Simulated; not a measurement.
# Σ3 (111) boundary in fcc Cu: structure and resistance, part 2 of 3

Aim: the relaxed structure and the specific resistance of the Σ3 (111) boundary in fcc Cu.

unnamed code; plane-wave DFT, PBEsol, PAW files; relaxation of a bicrystal slab with its lowest layers held; PAW set soft_1 (the session's first sound run).

So far. Step 2 (Relaxing the bicrystal): The largest force component on a free atom ends at 0.023 eV/Å, under the tolerance of 0.03, after 4 steps.

### Step 3. Transmission across the boundary

This step: plane-wave DFT, PBEsol, PAW files; ballistic transport by layer matching (Landauer), zero bias; boundary relaxed in a short slab, bulk layers laid on; PAW set soft_1.

System of this step: Σ3 (111) boundary in fcc Cu. The cell holds 22 atoms: 22 Cu. Its edges and angles: a = 2.556 Å, b = 2.556 Å, c = 51.498 Å, α = 90.0°, β = 90.0°, γ = 120.0°. It derives from Cu. Regions: lower grain, 9 atoms (9 Cu); boundary, 6 atoms (6 Cu); upper grain, 7 atoms (7 Cu). Vacuum lies along c.

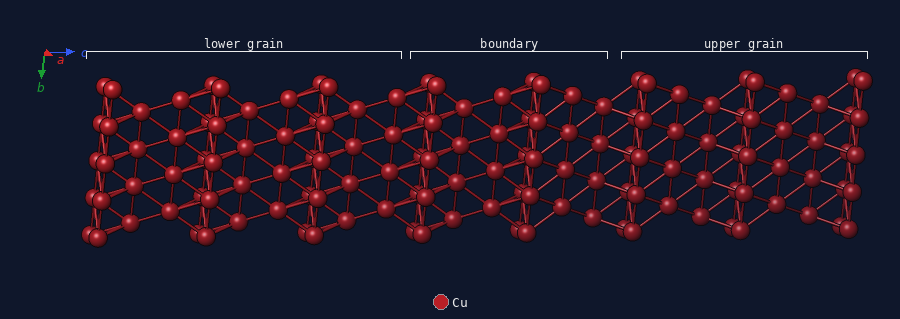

The cell of this step (copper red). 1×4×1 cells are drawn. Some periodic images of atoms are drawn too.

The input, input.yaml:

```yaml
crystal:
  lattice:
    - [2.5561627297, 0.0, 0.0]
    - [-1.2780813649, 2.2137018601, 0.0]
    - [0.0, 0.0, 51.4984000767]
  atoms:
    - { symbol: Cu, position: [-4.0000000002, -8.0000000001, 0.0776723159] }
    - { symbol: Cu, position: [-3.6666666668, -7.3333333335, 0.1181997522] }
    - { symbol: Cu, position: [-3.3333333335, -6.6666666668, 0.1587271885] }
    - { symbol: Cu, position: [-3.0000000001, -6.0000000001, 0.1992546248] }
    - { symbol: Cu, position: [-2.6666666668, -5.3333333334, 0.2397820612] }
    - { symbol: Cu, position: [-2.3333333334, -4.6666666667, 0.2803094975] }
    - { symbol: Cu, position: [-2.0000000001, -4.0, 0.3208369338] }
    - { symbol: Cu, position: [-1.6666666667, -3.3333333334, 0.3613643701] }
    - { symbol: Cu, position: [-1.3333333334, -2.6666666667, 0.4018918064] }
    - { symbol: Cu, position: [1.0, 1.0, 0.4424192427] }
    - { symbol: Cu, position: [0.3333333333, 0.6666666667, 0.481466741] }
    - { symbol: Cu, position: [0.6666666667, 0.3333333333, 0.5207189328] }
    - { symbol: Cu, position: [0.0, 0.0, 0.5600196607] }
    - { symbol: Cu, position: [0.6666666667, 0.3333333333, 0.599409424] }
    - { symbol: Cu, position: [0.3333333333, 0.6666666667, 0.6386356299] }
    - { symbol: Cu, position: [-1.0, -2.0, 0.6791630662] }
    - { symbol: Cu, position: [-1.3333333334, -2.6666666667, 0.7196905025] }
    - { symbol: Cu, position: [-1.6666666667, -3.3333333334, 0.7602179388] }
    - { symbol: Cu, position: [-2.0000000001, -4.0000000001, 0.8007453752] }
    - { symbol: Cu, position: [-2.3333333334, -4.6666666667, 0.8412728115] }
    - { symbol: Cu, position: [-2.6666666668, -5.3333333334, 0.8818002478] }
    - { symbol: Cu, position: [-3.0000000001, -6.0000000001, 0.9223276841] }
kpoints:
  mp_grid: { grid: [11, 11, 1] }
hamiltonian:
  xc: pbesol
  pseudopotentials: { kind: paw, paw: { folder: soft_1 }, xc_functional: pbe }
scf:
  occupations: { method: fermi_dirac, width: 0.1 }
output:
  transmission:
    leads: [[5, 6], [17, 18]]
    kmesh: [28, 28]
    e_range: [-0.27, 0.27]
    de: 0.036
  write_potential: true
  write_density: true
  volumetric_format: npy
  elf: true
```

On the command line:

```bash
$ dft run input.yaml --threads 4 --pin off --max-ram 15360MiB --backend cpu --events-out ev --progress --plain --runs-dir out
```

Numbers of over 12 decimals in the logs are rounded to 6 here.

What it wrote:

```text
[...]
Crystal: 22 atoms, lattice volume = 291.408 Å³
Basis set: ecut = 420 eV, 5843 PW (Γ)
Bands: 251, of which v1, the nominal top of the filled ones, is band 209 counted from 1 (208 counted from 0)
Symmetry: 6 space group operations
[...]
k-points: 16 of 121 (time reversal used)
[...]
SCF iter   1: F=—  HF=-144975.546223 eV  |F-HF|=—  |Δ(HF+E_count)|=         —  Δρ=2.76e-1  dr2=1.32e2  ethr=3.10e-3  ⟨swp⟩=4.9  Hψ=13032  notcnv=0  defer=318
[...]
SCF iter  14: F=-144951.922246 eV  HF=-144951.922246 eV  |F-HF|=1.95e-8  |Δ(HF+E_count)|=   1.59e-8  Δρ=2.66e-6  dr2=5.16e-8  ethr=2.39e-11  ⟨swp⟩=11.1  Hψ=16647  notcnv=0
SCF 1 converged in 14 iterations: F = -144951.922246 eV  dr2 = 5.16e-8
[...]
transmission: 344 of 3440 steps passed
transmission: 688 of 3440 steps passed
[...]
transmission: 3440 of 3440 steps passed
WARN: The output density's exchange-correlation potential varies sharply where the density is thin. Do not read a vacuum level from v_tot or v_xc, or from such a field of the output density. On a cell that repeats whose density bears no net charge and no dipole along the vacuum's axis use v_es (v_loc + v_h of the components); under efield.dipole_correction with no amplitude use v_es + v_field, which holds any externa [...]
SCF converged after 14 iterations
Free energy (F): -144951.922246 eV
[...]
Internal energy: -144951.721169 eV  (E = F + TS)
E sigma→0 (E₀):  -144951.821708 eV
Entropy (-TS):   -0.201076 eV (-9.140 meV/atom)
Fermi energy:    13.934162 eV
[...]
--- Band table (eV; the first three rows and the last of 16) ---
  k-point 0: bands = [... 205 lower, 12.1741, 12.1741, 12.2236, 12.2236, 12.2632, 12.2632, 12.2836, 12.2836, ... 38 higher]
  k-point 1: bands = [... 205 lower, 12.1691, 12.1816, 12.2314, 12.2709, 12.2885, 12.2923, 12.3569, 12.3575, ... 38 higher]
  k-point 2: bands = [... 205 lower, 12.2522, 12.2886, 12.3133, 12.3627, 12.3634, 12.4085, 12.5923, 12.8076, ... 38 higher]
  k-point 15: bands = [... 205 lower, 16.3681, 16.4452, 16.5177, 16.6008, 16.7506, 16.8069, 17.0605, 17.0675, ... 38 higher]
--- Transmission ---
  basis      : 55 plane waves across, 43 finite elements along
  points     : 80, standing for a mesh of 28 x 28
  filling    : by the input's occupations and mesh, since the crystals that have channels conduct as metals do. If one of these is a semiconductor, that mesh has misplaced its level
  energies   : 16 from -0.270000 to 0.270000 eV about the Fermi level, 0.036000 eV apart; the leads are filled to 0.000000 eV, and channels, transmission and decay are at 0.018000 eV
  crystal 0  : Cu1, at the sites [5, 6], period 2.0871 Å, over 20.87 Å; its Hamiltonian steps by up to 6.4 meV
    offset         : up to 0.0000 Å between an atom of the period and one for which it stands
    filled         : 38.2 meV over the level at which it is neutral
    channels       : 7.844388e-1 a spin
    conductance    : 1.0781e15 S/m² at 300 K; may be off by some 0.0 % by where its bands' edges are placed, 3.6 % from the k-mesh, 0.4 % from the distance to neutral
    slowest decay  : 0.0557 /Å at (0.0714, 0.0357)
[...]
filled         : 40.3 meV over the level at which it is neutral
    channels       : 7.844388e-1 a spin
[...]
slowest decay  : 0.0572 /Å at (0.0714, 0.0357)
  junction   : crystal 0 to crystal 1, 14.09 to 38.80 Å
    transmission   : 7.667351e-1 a spin
    conductance    : 1.0513e15 S/m² at 300 K (1.0847e15 on every other point, 1.0515e15 on every other energy)
    error estimate : 0.0 % from the energy spacing and 0.0 % from band edges of the leads and from resonances (wavevectors taken as independent; lower de), 3.7 % from the k-mesh, 0.2 % from the steps of its leads' Hamiltonians or their offsets (lay more layers), 0.1 % from the distance to neutral
    resistance     : 2.3492e-5 Ω µm² beyond half of each lead's own
```

Run time: 2.7 min. Hardware: 4 threads of Arm Neoverse V1, shared host; peak memory 2.4 GiB.

The column dr2 measures how far the density is from self-consistency, as an energy; F and HF (Harris–Foulkes) agree once it is small.

Numbers from this step:

| Item | Value |
| --- | --- |
| free energy | -144951.9222 eV |
| energy at zero smearing | -144951.8217 eV |
| Fermi energy | 13.93 eV |
| cell area | 5.659 Å² |
| step of the lead's potential | 6.4 meV |
| ballistic conductance of the lead | 1.08e15 S/m² |
| estimated errors of the lead's conductance | 0, 3.6, 0.4 % (band edges, k-mesh, distance from neutral) |
| lead conductance per cell | 0.7874 G₀ |
| step of the upper lead's potential | 9 meV |
| ballistic conductance of the upper lead | 1.08e15 S/m² |
| conductance of the junction | 1.05e15 S/m² |
| junction conductance per cell | 0.7678 G₀ |
| estimated errors of the junction's conductance | 0, 0, 3.7, 0.2, 0.1 % (energy step, band edges, k-mesh, leads' steps, distance from neutral) |
| area resistance that the stack adds (contact term taken off, spin by spin) | 0.02349 fΩ m² |

Per spin. The transmission, zone mean by energy, zero at the Fermi level:

| energy (eV) | transmission, zone mean |
| --- | --- |
| -0.270 | 0.759 |
| -0.234 | 0.760 |
| -0.198 | 0.761 |
| -0.162 | 0.762 |
| -0.126 | 0.776 |
| -0.090 | 0.775 |
| -0.054 | 0.766 |
| -0.018 | 0.766 |
| 0.018 | 0.767 |
| 0.054 | 0.767 |
| 0.090 | 0.778 |
| 0.126 | 0.778 |
| 0.162 | 0.776 |
| 0.198 | 0.797 |
| 0.234 | 0.822 |
| 0.270 | 0.821 |

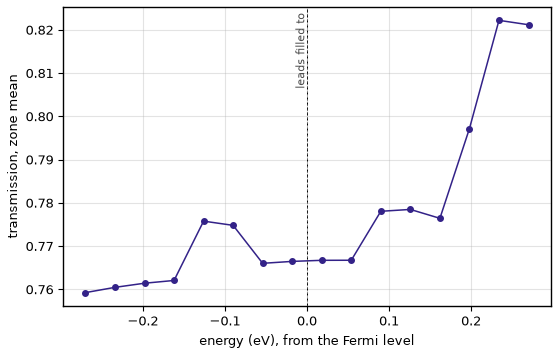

Transmission, zone mean against energy.

Per spin. The open channels, zone mean by energy, zero at the Fermi level:

| energy (eV) | lead | upper lead |
| --- | --- | --- |
| -0.270 | 0.784 | 0.784 |
| -0.234 | 0.784 | 0.784 |
| -0.198 | 0.784 | 0.784 |
| -0.162 | 0.784 | 0.784 |
| -0.126 | 0.800 | 0.800 |
| -0.090 | 0.800 | 0.800 |
| -0.054 | 0.800 | 0.784 |
| -0.018 | 0.784 | 0.784 |
| 0.018 | 0.784 | 0.784 |
| 0.054 | 0.784 | 0.784 |
| 0.090 | 0.800 | 0.800 |
| 0.126 | 0.800 | 0.800 |
| 0.162 | 0.792 | 0.807 |
| 0.198 | 0.823 | 0.823 |
| 0.234 | 0.838 | 0.838 |
| 0.270 | 0.838 | 0.838 |

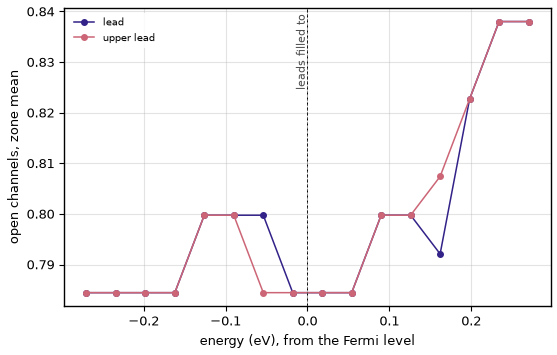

Open channels, zone mean, plotted against energy.

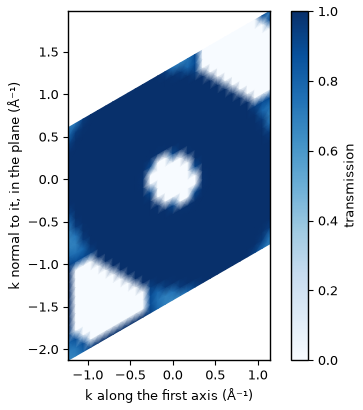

Transmission over k1 and k2. At -0.0180 eV from the Fermi level (the log's summary may quote the solved energy on the other side of it).

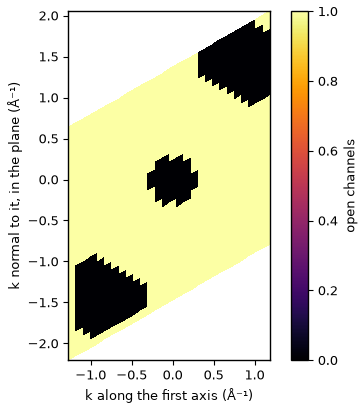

Open channels over k1 and k2. At -0.0180 eV from the Fermi level (the log's summary may quote the solved energy on the other side of it).

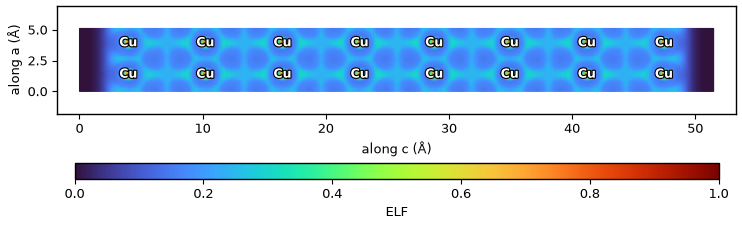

ELF in the ca plane at fractional y = 0.000, with atoms of Cu within 0.2 Å of it. It is the smooth field of the valence electrons, not physical close to the nuclei. The map starts off the cell's origin, so that atoms lie inside it.

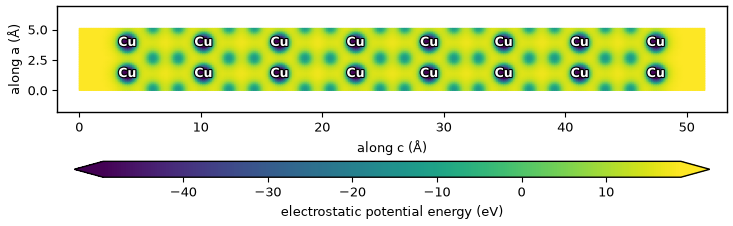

Electrostatic potential energy in the ca plane at fractional y = 0.000, with atoms of Cu within 0.2 Å of it. With pseudopotentials it is smooth inside the atoms' cores, unlike the true potential. The map starts off the cell's origin, so that atoms lie inside it.

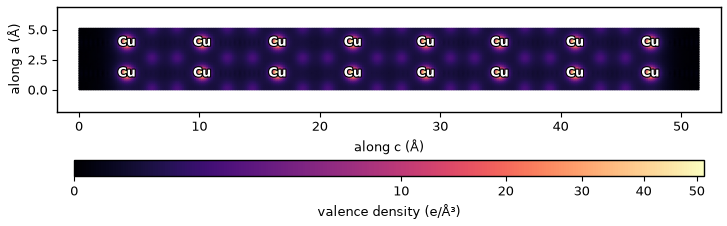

Valence density in the ca plane at fractional y = 0.000, with atoms of Cu within 0.2 Å of it. It is the smooth field of the valence electrons, not physical close to the nuclei. The map starts off the cell's origin, so that atoms lie inside it. The colour scale is stretched toward low values.

The larger of the two leads' potential steps is 9 meV from period to period, small in itself. The program estimates the junction's conductance to 3.7 % from the k-mesh, 0.1 % from the leads' distance from neutral and 0.2 % from their steps.

By hand: 1/G − 1/G_lead = 1/1.051 − 1/1.078 = 0.0236 fΩ m² with G in 10¹⁵ S/m².

### Step 4. Specific resistance

This step: plane-wave DFT, PBEsol, PAW files; ballistic transport by layer matching (Landauer), zero bias; specific resistance of the boundary; PAW set soft_1.

This step gave:

```
area resistance                      : 0.02519 fΩ m²
T over the leads' mean channel count : 0.9734
```

Averaged over the energies near the Fermi level, 97.3 % of the channels pass, which makes 0.0252 fΩ m².

By hand, with T and the leads' channels N averaged over the energies near the Fermi level: RA = A (h/2e²)(1/T − ½[1/N₁ + 1/N₂]) = 5.659×10⁻²⁰ m² × 12 906 Ω × (1/0.7698 − ½[1/0.7921 + 1/0.7895]) = 0.0252 fΩ m².

(Part 2 of 3 ends here.)

[Logs are printed without paths, hosts, clocks, repeated set-up lines and the standing remarks that a program may print on its own settings, such as how far it seeks lower states.]

[Hosts, paths, dates, database ids (printed as entryN), source tags and the programs' standing remarks are cut or masked in the printed files.]
